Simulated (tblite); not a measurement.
# C7H5F3: molecular dynamics

- system: C7H5F3 (benzotrifluoride), SMILES FC(F)(F)c1ccccc1
- method: GFN2-xTB Langevin dynamics, gas phase (tblite 0.8.0)

It belongs to a series of runs on one base structure; here: H on C replaced by CF3.

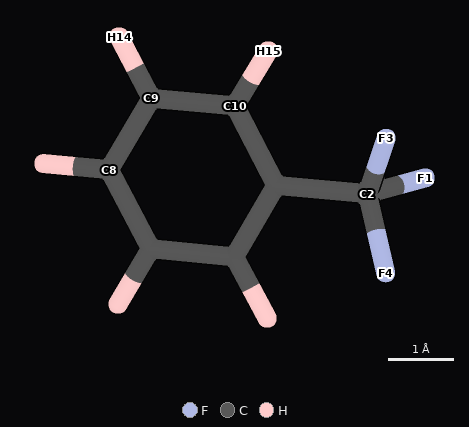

The structure as given in the input (stick view, seen at a tilt; atoms are numbered from 1 in the order of the input). Bond lengths as drawn: C–C 1.38 to 1.50 Å, C–F 1.34 to 1.35 Å and C–H 1.08 Å.

### Input
```
{"job": {"kind": "md", "xc": "GFN2-xTB", "basis": "xTB", "temperature": 400, "steps": 2000, "every": 50}, "charge": 0, "multiplicity": 1}
F      2.679595     0.359689    -1.173827
C      2.170828     0.035705     0.033182
F      2.671094     0.932076     0.898320
F      2.712805    -1.148933     0.357340
C      0.669078     0.007929     0.023891
C      0.007034    -1.169422    -0.297629
C     -1.376096    -1.185164    -0.322696
C     -2.089749    -0.033647    -0.034227
C     -1.423770     1.140299     0.277123
C     -0.040832     1.167397     0.305915
H      0.572083    -2.061838    -0.518732
H     -1.895025    -2.099041    -0.567841
H     -3.168894    -0.051333    -0.051831
H     -1.979930     2.038135     0.498601
H      0.487366     2.076137     0.550498
```

The first line tells a small driver script what to run in tblite; the rest is the geometry in Å.

Machine: 1 CPU thread, shared host.

Command:
```bash
OMP_NUM_THREADS=1 python <driver script> task.json out
```

### Output
```
t/fs     T/K      E/eV
    0.0   319.0   -863.46685
   25.0   210.4   -862.96539
   50.0   263.1   -863.03517
   75.0   311.9   -862.94532
  100.0   405.2   -862.93870
  125.0   309.0   -862.73003
  150.0   428.0   -862.69052
  175.0   376.5   -862.68445
  200.0   285.0   -862.66739
  225.0   392.3   -862.79249
  250.0   372.0   -862.71643
  275.0   464.9   -862.90381
  300.0   328.4   -862.57829
  325.0   363.7   -862.70953
  350.0   335.3   -862.51585
  375.0   690.3   -862.88391
  400.0   382.3   -862.17868
  425.0   628.5   -862.61849
  450.0   447.1   -862.45062
  475.0   440.7   -862.51035
  500.0   482.0   -862.93275
  525.0   440.7   -862.61023
  550.0   551.0   -862.88492
  575.0   406.5   -862.47591
  600.0   499.8   -862.51856
  625.0   547.3   -862.62312
  650.0   622.2   -862.91215
  675.0   507.9   -862.45564
  700.0   561.6   -862.55161
  725.0   512.0   -862.69034
  750.0   554.6   -862.46433
  775.0   470.4   -862.47022
  800.0   591.5   -862.82715
  825.0   551.6   -862.72336
  850.0   392.0   -862.58976
  875.0   505.5   -862.68145
  900.0   525.4   -862.66441
  925.0   447.1   -862.49288
  950.0   433.8   -862.28842
  975.0   388.9   -862.51368
 1000.0   468.7   -862.61479
```

### Trajectory as extended XYZ (Å, eV, eV/Å), 7 of the 41 frames kept, from step=0 to step=40
```
15
Properties=species:S:1:pos:R:3:forces:R:3 step=0 time_fs=0.0 energy=-863.46685 temperature=319.0
F     2.6796    0.3597   -1.1738   -0.0036  -0.0001   0.0005
C     2.1708    0.0357    0.0332   -0.0003   0.0008   0.0023
F     2.6711    0.9321    0.8983    0.0008  -0.0034  -0.0051
F     2.7128   -1.1489    0.3573    0.0012   0.0063  -0.0026
C     0.6691    0.0079    0.0239    0.0023  -0.0021   0.0023
C     0.0070   -1.1694   -0.2976    0.0022  -0.0015   0.0019
C    -1.3761   -1.1852   -0.3227    0.0004   0.0009  -0.0012
C    -2.0897   -0.0336   -0.0342   -0.0028   0.0009  -0.0006
C    -1.4238    1.1403    0.2771    0.0022  -0.0026  -0.0019
C    -0.0408    1.1674    0.3059    0.0030   0.0002   0.0014
H     0.5721   -2.0618   -0.5187    0.0030  -0.0029   0.0029
H    -1.8950   -2.0990   -0.5678   -0.0026   0.0036   0.0008
H    -3.1689   -0.0513   -0.0518   -0.0059   0.0016  -0.0044
H    -1.9799    2.0381    0.4986   -0.0024  -0.0028   0.0008
H     0.4874    2.0761    0.5505    0.0026   0.0010   0.0028
15
Properties=species:S:1:pos:R:3:forces:R:3 step=7 time_fs=175.0 energy=-862.68445 temperature=376.5
F     2.6391    0.2617   -1.2992   -0.2261  -0.1737  -0.4572
C     2.1587    0.0811   -0.0726    0.0869   2.0991   1.1304
F     2.6175    1.2040    0.6201   -0.0579  -0.7799  -0.2628
F     2.8332   -0.9573    0.4372   -0.6153   0.1045  -0.0154
C     0.6363    0.0807    0.0483    1.0788  -1.1771  -1.5556
C     0.0805   -1.1708   -0.2383    1.1016   1.4289   0.8630
C    -1.2309   -1.3965   -0.1037   -2.6701  -0.4430   0.2592
C    -2.0859   -0.3109    0.1922    2.7722   0.5200   0.7332
C    -1.5107    0.9799    0.3889   -2.0656  -1.6416  -0.5311
C    -0.1767    1.1789    0.1710    0.7325   1.8305   0.7209
H     0.7357   -1.9681   -0.2897    1.1625  -1.4718  -0.4397
H    -1.5482   -2.4651   -0.1549   -0.2423   1.1760  -0.0826
H    -2.9940   -0.4716    0.6628   -1.8122  -0.3631  -0.0126
H    -2.2227    1.7534    0.6973    0.6512  -0.0929  -0.2915
H     0.1905    2.2237    0.2845    0.1038  -1.0161  -0.0582
15
Properties=species:S:1:pos:R:3:forces:R:3 step=13 time_fs=325.0 energy=-862.70953 temperature=363.7
F     2.3708    0.0681   -1.5664    0.1530   0.0009   0.9505
C     2.1649    0.1686   -0.1914    0.1729   0.7136  -1.3405
F     2.5986    1.4645    0.0990   -0.7620  -1.4562  -0.1325
F     3.0185   -0.6361    0.3971    0.2375  -0.3274   0.1269
C     0.7111   -0.1064    0.0660   -0.9154  -1.4796   1.4700
C     0.1086   -1.3724    0.4138   -1.2769   0.9980  -1.1014
C    -1.3375   -1.4884    0.5345    2.0452   0.2821   0.0515
C    -2.0477   -0.3049    0.5416   -0.7922   0.8953  -0.5450
C    -1.4509    0.9542    0.3043    1.4044  -3.0968  -0.0515
C    -0.0855    1.0127    0.0311   -1.1056   1.2559  -0.7417
H     0.6800   -2.2738    0.2850    0.2075  -0.0519   0.3534
H    -1.8860   -2.4606    0.6264    0.9969   1.0094  -0.0487
H    -3.1581   -0.3003    0.5297    0.8376  -0.2218   0.3621
H    -2.0569    1.7678    0.1930   -1.2029   1.8996  -0.0985
H     0.2914    1.9377   -0.4380    0.0001  -0.4211   0.7455
15
Properties=species:S:1:pos:R:3:forces:R:3 step=20 time_fs=500.0 energy=-862.93275 temperature=482.0
F     2.5640    0.2296   -1.4433   -0.0325  -0.7207  -0.2501
C     2.1294    0.2660   -0.1887    0.4222   0.7280   1.0590
F     2.4332    1.5659    0.1622   -0.2522  -0.8964   0.3113
F     2.9242   -0.5538    0.5880   -0.4877   0.7944  -0.8970
C     0.6681   -0.0520    0.0245    0.3566   1.0986  -0.0069
C     0.2696   -1.3456    0.3049    1.7768  -1.3082  -0.3028
C    -1.0385   -1.5820    0.5515   -2.6474  -1.7085   0.5781
C    -1.9951   -0.5754    0.3954   -1.7574  -0.6141  -0.0790
C    -1.6141    0.6815    0.0214    1.0489   0.3964   0.6627
C    -0.2710    0.9930   -0.0017    0.8796  -0.1756  -1.2293
H     0.9760   -2.2397    0.2704   -0.7346   1.5210   0.1932
H    -1.3903   -2.6355    0.8458    0.5492   1.6476  -0.4980
H    -3.1187   -0.7010    0.4581    1.4998  -0.4809   0.1586
H    -2.2441    1.5164   -0.1276   -0.9845   0.2642  -0.0736
H    -0.0197    2.0179   -0.2971    0.3631  -0.5458   0.3738
15
Properties=species:S:1:pos:R:3:forces:R:3 step=27 time_fs=675.0 energy=-862.45564 temperature=507.9
F     2.7612    0.2037   -1.0701   -0.2901  -0.1402   1.0754
C     2.0478    0.4542    0.1366   -0.1596   1.9940  -3.7765
F     2.2511    1.7957    0.2703   -0.5041  -0.2982   0.1706
F     2.6826   -0.0926    1.0850    0.9484  -1.3754   1.6894
C     0.6228    0.0266   -0.1038    1.0978   0.5941   0.5729
C     0.4755   -1.3255   -0.3168    1.8520  -1.9281  -0.7988
C    -0.7575   -1.9028   -0.2174   -0.3150  -1.6272  -1.1700
C    -1.8102   -1.0237   -0.0073   -0.8506  -1.1044  -0.2310
C    -1.7146    0.3350    0.1309    1.0772   0.7400   0.3270
C    -0.4125    0.9139    0.0337   -1.0651   1.0757   2.4160
H     1.3994   -1.9498   -0.6019   -1.3703   0.9594   0.7363
H    -0.9214   -3.0535   -0.4342    0.2898   2.4920   0.6561
H    -2.7747   -1.4942    0.0112   -0.4967   0.0881   0.2628
H    -2.6197    0.8471    0.4725    0.6188   0.2383  -0.5628
H    -0.1439    1.9577    0.4829   -0.8324  -1.7080  -1.3674
15
Properties=species:S:1:pos:R:3:forces:R:3 step=33 time_fs=825.0 energy=-862.72336 temperature=551.6
F     3.0704   -0.1880   -0.2826    0.1328  -0.0621  -0.1534
C     2.0815    0.4304    0.3444   -1.3957  -0.8998   1.0302
F     2.2899    1.7386    0.2548    0.0786   0.0376   0.1304
F     2.1839    0.0638    1.6833    0.4686   0.5459  -0.5892
C     0.6730   -0.0158   -0.0587    0.2669  -0.2407  -0.5813
C     0.5007   -1.3438   -0.5151    0.0743   1.4434   1.0146
C    -0.7828   -1.7378   -0.8398    1.2729  -1.4106  -0.5310
C    -1.8001   -0.8399   -0.8483   -1.0694   0.4444  -0.6401
C    -1.6016    0.4885   -0.4378   -1.4759   0.3214   0.7791
C    -0.4154    0.9005    0.0628    3.8857  -0.2662   0.2667
H     1.3005   -2.0616   -0.5216    0.2679   0.1742  -0.0679
H    -0.9113   -2.7880   -1.1919   -0.1155   0.9873   0.3684
H    -2.6663   -1.3099   -1.3211   -0.4360   1.1024   0.5308
H    -2.3069    1.2928   -0.2283   -0.8646  -0.7980  -0.8568
H    -0.0961    1.9145    0.4775   -1.0906  -1.3792  -0.7007
15
Properties=species:S:1:pos:R:3:forces:R:3 step=40 time_fs=1000.0 energy=-862.61479 temperature=468.7
F     3.0858   -0.4569    0.2502   -1.6393   1.2218   0.5574
C     1.9772    0.3966    0.5507    0.8455  -1.2313  -0.0488
F     2.4288    1.6361    0.3489   -0.2782  -0.3876  -0.0946
F     1.7345    0.2770    1.8759    0.5513   0.0321  -0.1944
C     0.7083   -0.0339   -0.1719    0.9400   2.0062   0.5215
C     0.5393   -1.3338   -0.4655   -2.0164  -0.8338  -1.7536
C    -0.6761   -1.7097   -1.1453    1.5991  -1.1452   2.0756
C    -1.6691   -0.7796   -1.1195   -2.9124   0.5478  -0.2201
C    -1.5135    0.6090   -0.7917   -0.1756  -1.0932  -0.6150
C    -0.2602    0.9782   -0.3478   -0.1290  -0.5371  -0.5295
H     1.2434   -2.0794   -0.2339    0.8236  -0.5279   0.0648
H    -0.7328   -2.8301   -1.3091   -0.5399   1.6907  -0.1883
H    -2.7728   -1.0948   -1.2792    1.9019   0.3789  -0.2789
H    -2.4096    1.2623   -0.9890    1.3832  -0.5630   0.5664
H     0.0842    1.9729   -0.1585   -0.3540   0.4417   0.1375
```

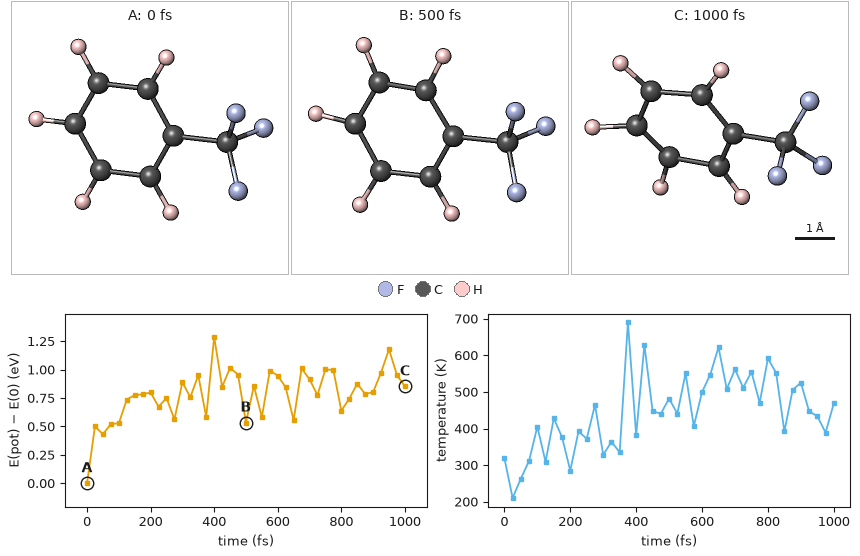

Frames of the molecular dynamics (ball-and-stick, seen at a tilt) above the curves, on which the letters mark them. The trajectory kept here has 41 frames over 1000 fs. The temperature starts at 319 K, ranges from 210 to 690 K and averages 498 K over the second half. The potential energy ends 0.852 eV above its first value. After an unweighted best fit of the last frame on the first, the root-mean-square displacement is 0.57 Å, and F4 has moved furthest (1.23 Å).

### Key numbers

| quantity | value |
| --- | --- |
| outcome | finished |
| mean temperature over the second half | 498 K |
| trajectory | 41 frames kept, 1000 fs |
| wall time | 47 s |
| peak memory | 0.18 GiB |
